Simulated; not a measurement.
# Single-point calculation, with input and output: Cu2Sn22O48 (part 2 of 2)

Cu2Sn22O48 (defect cell, 72 atoms in the cell); DFT, HSE06, PAW, plane waves; cutoff 420 eV, 1×1×1 k-mesh, Fermi–Dirac smearing of 0.01 eV.

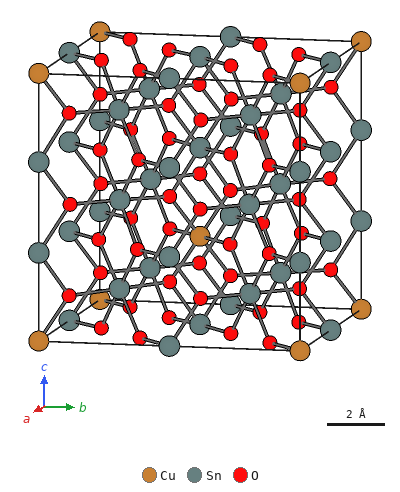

The structure (ball-and-stick view of the cell of the calculation, seen slightly off an axis).

### The program's output, continued
```
SCF iter  21: F=—  HF=-173083.721801 eV  |F-HF|=—  |Δ(HF+E_count)|=  1.75e-10  Δρ=1.19e-7 (↑8.80e-8 ↓1.19e-7)  dr2=2.94e-10  dr2_m=5.56e-11  M=4.000 μB ∫|m|=4.771 μB  β_m=0.71  ethr=1.05e-11 (applied; sched 1.00e-12)  ⟨swp⟩=12.0  Hψ=1461  notcnv=0
SCF iter  22: F=—  HF=-173083.721801 eV  |F-HF|=—  |Δ(HF+E_count)|=  2.91e-10  Δρ=1.61e-7 (↑9.76e-8 ↓1.61e-7)  dr2=6.15e-10  dr2_m=6.40e-11  M=4.000 μB ∫|m|=4.771 μB  β_m=0.61  ethr=1.04e-11 (applied; sched 1.00e-12)  ⟨swp⟩=12.0  Hψ=1467  notcnv=0
SCF iter  23: F=—  HF=-173083.721801 eV  |F-HF|=—  |Δ(HF+E_count)|=    0.00e0  Δρ=1.31e-7 (↑6.38e-8 ↓1.31e-7)  dr2=3.76e-10  dr2_m=4.45e-11  M=4.000 μB ∫|m|=4.771 μB  β_m=0.60  ethr=1.03e-11 (applied; sched 1.00e-12)  ⟨swp⟩=12.0  Hψ=1459  notcnv=0
SCF iter  24: F=—  HF=-173083.721801 eV  |F-HF|=—  |Δ(HF+E_count)|=  2.33e-10  Δρ=1.52e-7 (↑6.21e-8 ↓1.52e-7)  dr2=4.44e-10  dr2_m=4.34e-11  M=4.000 μB ∫|m|=4.771 μB  β_m=0.47  ethr=1.06e-11 (applied; sched 1.00e-12)  ⟨swp⟩=13.5  Hψ=1465  notcnv=0
SCF iter  25: F=-173083.721801 eV  HF=-173083.721801 eV  |F-HF|=1.16e-10  |Δ(HF+E_count)|=    0.00e0  Δρ=8.04e-8 (↑7.06e-8 ↓8.04e-8)  dr2=2.19e-10  dr2_m=1.52e-11  M=4.000 μB ∫|m|=4.771 μB  ethr=1.06e-11 (applied; sched 1.00e-12)  ⟨swp⟩=14.0  Hψ=1478  notcnv=0
SCF 5 converged in 25 iterations: F = -173083.721801 eV  dr2 = 2.19e-10
  Residual-converged pass: ⟨swp⟩=3.0  Hψ=1614  notcnv=0  max |occ|·‖R‖ = 2.3e-7 eV (tolerance 2.7e-7 eV)  dr2=2.38e-10  dr2_m=1.46e-11  dr2_onsite=1.24e-11  max |Δocc| = 1.1e-24
  greatest PAW one-centre occupation: 1.000 electrons in one spin orbital (limit 2), on the Cu atom at site 1 (counted from 0), in its partial waves of l = 0
hybrid outer 4: dexx = +1.118e-7 eV, tail = 2.68e-9 eV, Δε = 2.83e-4 eV (about 9.36e-5 eV left of the loop's levels), ΔF = 3.62e-4 eV/Å (tail 1.40e-4)
NSCF: frozen V_eff on 1 k-points
this state was not tested for a lower state beside it, because the functional holds exact exchange (a hybrid, or Hartree-Fock), whose exchange loop this test does not read (fock_operator); the stability check (scf.self_checks: high) cannot read this state: a pseudopotential is PAW: the check reads norm-conserving sets alone
hybrid SCF converged: 4 outer / 113 inner (+28 warm-up), last move |dexx| = 1.12e-7 eV, tail = 2.68e-9 eV
Magnetization: 4.0000 μB (319.0000 up, 315.0000 down)
Absolute magnetization: 4.7771 μB (∫|ρ↑−ρ↓|, with the PAW one-centre terms)
Spin contamination: 0.1256 ħ² per cell (⟨S²⟩ above its minimum at these occupations)
Per-site moments (μB) at R_I (Å): [(0.7258799316739871, 0.8192016853476343), (1.1427755432285893, 0.8206183554720374), (0.0008482255994501152, 0.8571064376637663), (0.0003125166866974665, 0.8536771063602849), (-9.126675621166415e-5, 0.8516163220221061), (-9.897766291517361e-5, 0.8517449400490686), (-3.7862547837767566e-5, 0.8525850645854), (-9.256015012407305e-5, 0.8518342187851599), (-9.811298969
Free energy (F): -173083.721801 eV
Harris-Foulkes:  -173083.721801 eV  (|F-HF|=1.16e-10)
Internal energy: -173083.721801 eV  (E = F + TS)
E sigma→0 (E₀):  -173083.721801 eV
Fermi energy:    7.821228 eV
--- Per-component energies (eV) ---
  E_band       = -3958.584777
  E_kinetic    = 13183.544873
  E_local      = -44429.848871  (includes V_loc(G=0)·N_el)
  E_nonlocal   = 2346.988198
  E_hartree    = 21954.213555
  E_xc         = -9523.192264
  E_vxc        = -5394.817126  (∫ρ·V_xc dr)
  E_exx        = -1959.967269  (= α·E_x^exact, valence–valence)
  E_paw        = -102831.492024  (= ΣΔE_a)
  E_vpaw       = -9653.063084  (= ΣTr[D̂ρ^β])
  E_aug_tail   = 0.118368  (compensation charges beyond the density's cutoff)
  E_ewald      = -51828.051364
  E_core_change = 3.965000  (= ΣΔE_core)
  E_smearing   = -0.000000  (= −TS)
  E_closure    = -0.000001  (closes the sum)
  Σ components = -173083.721801   (vs F -173083.721801, Δ=0.00e0)
--- Forces (eV/Å), atoms counted from 1 ---
  atom   1  Cu    -0.00069254     0.00041273     0.00208261
  atom   2  Cu     0.00087637    -0.01586404     0.46325632
  atom   3  Sn     0.01264305     0.00225272     0.37472746
  atom   4  Sn     0.00604855     0.02345251    -0.36326449
  atom   5  Sn    -0.01859725    -0.01661464    -0.10153568
  atom   6  Sn    -0.00281110    -0.01156227    -0.01339816
  atom   7  Sn     0.01644775    -0.01249386     0.11547349
  atom   8  Sn    -0.01180415    -0.00098208    -0.10167062
  atom   9  Sn    -0.01183503     0.00436506    -0.01769224
  atom  10  Sn    -0.00945461     0.02532417     0.11671611
  atom  11  Sn     0.01697125    -0.01826353    -0.59687709
  atom  12  Sn    -0.01416187    -0.02143947    -0.00719237
  atom  13  Sn    -0.27817124    -0.27117789    -0.34791546
  atom  14  Sn    -0.17287385    -0.15641611     0.35097257
  atom  15  Sn    -0.04605507    -0.03030559     0.01176037
  atom  16  Sn     0.00395584     0.01338435    -0.14207972
  atom  17  Sn     0.05990685    -0.07234032     0.13546882
  atom  18  Sn     0.27101941    -0.27938085    -0.01598176
  atom  19  Sn    -0.00977237     0.05046080    -0.14829709
  atom  20  Sn    -0.07541314     0.08400544     0.14062221
  atom  21  Sn    -0.26638885     0.28174075    -0.01262875
  atom  22  Sn     0.28411293     0.26723335    -0.35515509
  atom  23  Sn     0.18093796     0.15984865     0.33527473
  atom  24  Sn     0.05174220     0.03349391     0.04456741
  atom  25  O      0.18086958     0.18351523    -0.00967938
  atom  26  O      0.04174986     0.04262789    -0.04332769
  atom  27  O     -0.06452117    -0.07009959     0.05586740
  atom  28  O      0.03348953     0.13276585     0.06570048
  atom  29  O      0.10370352     0.05502712    -0.10830395
  atom  30  O      0.00265584     0.09012354     0.03617502
  atom  31  O      0.12546190     0.01892291     0.06768090
  atom  32  O      0.05385347     0.09197441    -0.10393355
  atom  33  O      0.07672695    -0.01591729     0.03795390
  atom  34  O     -0.07879541    -0.07051165     0.18848505
  atom  35  O     -0.24459130    -0.23265078    -0.09174602
  atom  36  O      0.04360032     0.05188156    -0.12082435
  atom  37  O      0.08096260     0.08387167     0.19351088
  atom  38  O      0.23608970     0.23022330    -0.11132860
  atom  39  O     -0.04127340    -0.04099161    -0.11220981
  atom  40  O     -0.10967485    -0.02706574     0.04850476
  atom  41  O     -0.03307196    -0.10808156    -0.09185874
  atom  42  O     -0.08339250     0.00975223     0.03897195
  atom  43  O     -0.03019425    -0.11982633     0.05022104
  atom  44  O     -0.11179470    -0.04973002    -0.08913062
  atom  45  O      0.00635071    -0.08997187     0.03672045
  atom  46  O     -0.19107864    -0.18758572    -0.05287790
  atom  47  O     -0.03626985    -0.02901681    -0.03430742
  atom  48  O      0.05204963     0.05319876     0.04469812
  atom  49  O      0.03522435     0.02456694     0.08275629
  atom  50  O      0.02482271     0.01642238    -0.09190401
  atom  51  O     -0.02684435     0.03118375     0.00308995
  atom  52  O     -0.29093496     0.27375347    -0.19625818
  atom  53  O     -0.04148912     0.03676952    -0.01683183
  atom  54  O     -0.21019255     0.21997968     0.22769757
  atom  55  O      0.02670478    -0.08109199    -0.15317258
  atom  56  O      0.20161289    -0.17580378     0.21308411
  atom  57  O     -0.02425449     0.02169407     0.05801064
  atom  58  O     -0.03255486    -0.02371058     0.09087974
  atom  59  O     -0.00439956    -0.03605980    -0.07878946
  atom  60  O     -0.02291771     0.02260510    -0.00903086
  atom  61  O      0.02739152     0.02902150     0.07877257
  atom  62  O      0.02326905     0.02404828    -0.08944352
  atom  63  O      0.02938911    -0.03218768     0.00232400
  atom  64  O     -0.07815941     0.04189623    -0.14895442
  atom  65  O     -0.15581137     0.19340624     0.21335918
  atom  66  O      0.01976634    -0.01277862     0.05826427
  atom  67  O      0.28492961    -0.30664864    -0.20441626
  atom  68  O      0.03854317    -0.04927556    -0.02000752
  atom  69  O      0.22309004    -0.21653958     0.21656799
  atom  70  O     -0.02638435    -0.02572190     0.08912200
  atom  71  O     -0.04137222    -0.00233681    -0.08043218
  atom  72  O      0.02104555    -0.01475965    -0.00688064
  max |Σ_I F_I| component: 1.08e-5 eV/Å
--- Band table (eV) ---
  k-point 0 ↑: bands = ["-112.9435", "-112.8448", "-68.7789", "-68.7366", "-68.6762", "-68.5809", "-68.5160", "-68.4947", "-14.8348", "-14.8329", ... 181 levels left out ..., "1.9184", "1.9799", "2.0602", "2.1113", "2.1783", "2.2137", "2.5292", "2.7070", "2.7294", "2.7561", "2.7798", "2.8439", "2.8753", "2.9179", "2.9336", "2.9530", "2.9876", "3.1641", "3.2673", "3.2735", "3.2903", "3.3793", "3.5109", "3.5433", "3.5685", "3.6595", "3.6774", "3.6874", "3.7911",
      "3.8141", "3.8840", "3.9102", "3.9388", "3.9928", "3.9980", "4.0952", "4.2048", "4.2069", "4.2491", "4.2674", "4.3045", "4.3759", "4.4434", "4.5002", "4.5149", "4.5807", "4.6054", "4.6353", "4.6622", "4.6949", "4.7643", "4.8149", "4.8662", "4.9774", "5.0814", "5.0944", "5.1710", "5.2310", "5.2499", "5.3095", "5.3373", "5.3850", "5.4236", "5.5312", "5.5855", "5.6185", "5.6681", "5.6858", "5.7303",
      "5.7923", "5.8290", "5.8803", "5.9054", "5.9186", "5.9541", "5.9983", "6.0346", "6.0744", "6.1297", "6.1348", "6.1666", "6.1967", "6.2086", "6.2277", "6.2644", "6.3109", "6.3280", "6.3313", "6.3657", "6.3767", "6.3961", "6.4236", "6.4404", "6.4452", "6.4580", "6.4936", "6.5039", "6.5278", "6.5360", "6.5439", "6.5986", "6.6079", "6.6233", "6.6626", "6.6692", "6.6831", "6.6904", "6.6990", "6.7099",
      "6.7171", "6.7343", "6.7600", "6.8186", "6.8413", "6.8559", "6.8828", "6.8872", "6.9281", "6.9727", "6.9788", "7.0298", "7.0429", "7.0679", "7.0913", "7.1348", "7.2172", "7.2275", "7.3987", "8.1976", "11.5227", "12.9376", "13.0746", "13.4164", "13.7539", "14.1042", "14.1780", "14.3170", "14.4812", "14.4998", "14.5705", "14.6070", "14.7757", "14.9325", "15.1707", "15.2345", "15.3768", "15.4018", "15.6496", "15.7064",
      "15.8169", "16.0293", "16.2156", "16.2758", "16.5736", "16.6346", "16.8229", "16.8339", "16.9399", "17.0550", "17.5595", "17.6059", "17.7483", "17.9032", "18.0554", "18.0670", "18.0800", "18.1239", "18.2009", "18.2404", "18.3109", "18.3209", "18.4339", "18.5207", "18.5456", "18.6179", "18.6946", "18.7012", "19.0140", "19.3719", "19.4930", "19.5919", "19.7373", "19.8881", "19.8887", "19.9351", "19.9628", "20.0330", "20.1124", "20.2249",
      "20.2965", "20.3845", "20.4088", "20.4954", "20.5033", "20.5717", "20.6114", "20.6522", "20.7248", "20.9238", "20.9996"]
  k-point 0 ↓: bands = ["-111.5551", "-110.9042", "-67.4002", "-67.3670", "-66.7696", "-66.5277", "-66.5140", "-66.4990", "-14.8317", "-14.8302", ... 181 levels left out ..., "2.6417", "2.6526", "2.6947", "2.7426", "2.7903", "2.8227", "2.8351", "2.8924", "2.9398", "2.9441", "2.9933", "3.0670", "3.1505", "3.1961", "3.2665", "3.2977", "3.3508", "3.4418", "3.5180", "3.5672", "3.6014", "3.6238", "3.6639", "3.7336", "3.7549", "3.8536", "3.8704", "3.9410", "3.9463",
      "3.9759", "4.1097", "4.1240", "4.2318", "4.2497", "4.2767", "4.2937", "4.3101", "4.3340", "4.3837", "4.4322", "4.5064", "4.5588", "4.5865", "4.6272", "4.6823", "4.7225", "4.7292", "4.7967", "4.8041", "4.8741", "4.8884", "5.0030", "5.0212", "5.0621", "5.1889", "5.2302", "5.3177", "5.3797", "5.3929", "5.4652", "5.5017", "5.5534", "5.5730", "5.6364", "5.7161", "5.7998", "5.8027", "5.8475", "5.8734",
      "5.9039", "5.9060", "5.9606", "5.9857", "6.0270", "6.0812", "6.1159", "6.1556", "6.1807", "6.2278", "6.2810", "6.3057", "6.3205", "6.3398", "6.3676", "6.3915", "6.4110", "6.4272", "6.4433", "6.4637", "6.4710", "6.4864", "6.4930", "6.5037", "6.5432", "6.5863", "6.5866", "6.6341", "6.6532", "6.6720", "6.6880", "6.7045", "6.7246", "6.7425", "6.7622", "6.7778", "6.7924", "6.8252", "6.8671", "6.8677",
      "6.8961", "6.9151", "6.9642", "7.0124", "7.0377", "7.0677", "7.0903", "7.1387", "7.1980", "7.2566", "7.2608", "7.3321", "7.4034", "7.4269", "7.5113", "8.1312", "9.1817", "9.7067", "10.1595", "10.2667", "11.5732", "12.9782", "13.1276", "13.4535", "13.8542", "14.1401", "14.2325", "14.3814", "14.5064", "14.5296", "14.5963", "14.6899", "14.8115", "14.9593", "15.1884", "15.2883", "15.4093", "15.4353", "15.6903", "15.7407",
      "15.8618", "16.0575", "16.2253", "16.3052", "16.5975", "16.6374", "16.8488", "16.8726", "16.9804", "17.1114", "17.6023", "17.6111", "17.8096", "17.9190", "18.0860", "18.0929", "18.0994", "18.1601", "18.2522", "18.2551", "18.3376", "18.3575", "18.4849", "18.5518", "18.5665", "18.6476", "18.7275", "18.7367", "19.0771", "19.4083", "19.5419", "19.6239", "19.7556", "19.9143", "19.9340", "19.9938", "19.9979", "20.0628", "20.1386", "20.2937",
      "20.3162", "20.4112", "20.4262", "20.5320", "20.5433", "20.5853", "20.6479", "20.6644", "20.7678", "20.9509", "21.0302"]
--- Löwdin populations: 72 sites ---
  site symbol       q [e]    m [muB]
     0     Cu     17.4251     0.6312
     1     Cu     17.3747     0.9860
     2     Sn     12.1740     0.0038
     3     Sn     12.1766     0.0019
     4     Sn     12.1551    -0.0013
     5     Sn     12.1587    -0.0010
     6     Sn     12.1595    -0.0009
     7     Sn     12.1552    -0.0013
     8     Sn     12.1587    -0.0009
     9     Sn     12.1595    -0.0009
    10     Sn     12.1789    -0.0175
    11     Sn     12.1816    -0.0092
    12     Sn     12.1747    -0.0116
    13     Sn     12.1658    -0.0083
    14     Sn     12.1681    -0.0047
    15     Sn     12.1658    -0.0043
    16     Sn     12.1697    -0.0033
    17     Sn     12.1673     0.0013
    18     Sn     12.1659    -0.0038
    19     Sn     12.1698    -0.0033
    20     Sn     12.1672     0.0013
    21     Sn     12.1734    -0.0119
    22     Sn     12.1663    -0.0082
    23     Sn     12.1685    -0.0052
    24      O      6.8526     0.1943
    25      O      6.8455     0.0147
    26      O      6.8465    -0.0032
    27      O      6.8415     0.0076
    28      O      6.8380    -0.0038
    29      O      6.8415     0.0057
    30      O      6.8416     0.0073
    31      O      6.8379    -0.0048
    32      O      6.8417     0.0059
    33      O      6.8398     0.0328
    34      O      6.7984     0.3270
    35      O      6.8477     0.0016
    36      O      6.8419     0.0273
    37      O      6.8005     0.3212
    38      O      6.8465     0.0053
    39      O      6.8419     0.0073
    40      O      6.8398     0.0020
    41      O      6.8407     0.0020
    42      O      6.8420     0.0071
    43      O      6.8397     0.0012
    44      O      6.8407     0.0023
    45      O      6.8525     0.2012
    46      O      6.8432     0.0095
    47      O      6.8489     0.0018
    48      O      6.8487     0.0059
    49      O      6.8460     0.0037
    50      O      6.8474     0.0029
    51      O      6.7778    -0.0140
    52      O      6.8430    -0.0030
    53      O      6.7868     0.0175
    54      O      6.7835     0.3683
    55      O      6.8355     0.2483
    56      O      6.8472     0.0036
    57      O      6.8479     0.0063
    58      O      6.8466     0.0027
    59      O      6.8477     0.0045
    60      O      6.8485     0.0060
    61      O      6.8459     0.0038
    62      O      6.8473     0.0028
    63      O      6.7789     0.3785
    64      O      6.8361     0.2464
    65      O      6.8473     0.0034
    66      O      6.7750    -0.0246
    67      O      6.8431    -0.0031
    68      O      6.7887     0.0220
    69      O      6.8479     0.0065
    70      O      6.8466     0.0029
    71      O      6.8478     0.0046
  spilling = 0.005453 (of n_electrons = 634.000000)
```

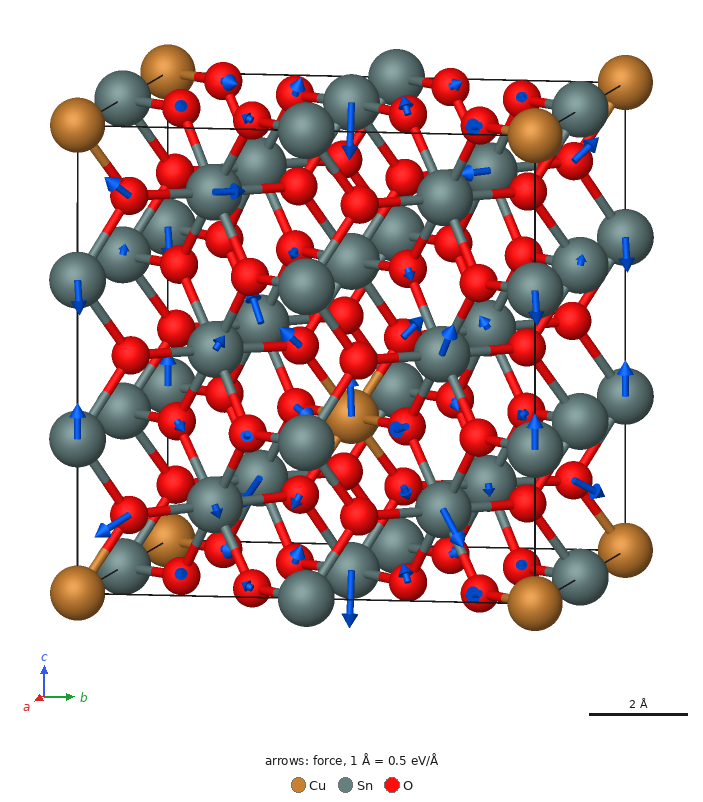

Forces on the atoms as blue arrows (ball-and-stick view of the cell of the calculation, seen slightly off an axis); the smallest are left out. The largest act on Sn11 (0.60 eV/Å); Sn22 (0.53 eV/Å); Sn13 (0.52 eV/Å); O67 (0.47 eV/Å), among others. Atoms are counted from 1 in the order of the input and aren't labelled in the picture. 

### Summary

```csv
quantity,value
outcome,converged
electrons treated,634
free energy,−173083.7218 eV
Fermi energy,7.821 eV
net moment of the cell,4.00 μB
largest force (length of the vector),0.597 eV/Å
hardware,"1 × NVIDIA H100 80GB HBM3, 4 threads of AMD EPYC, 41 GiB of memory available, shared host"
wall time,1.7 min (CPU time 3.3 min)
peak memory,3.2 GiB
```

### Remarks

The program warns: no lower state was ruled out. The k-point mesh may be coarse for a cell of this size, so the results may not be converged.
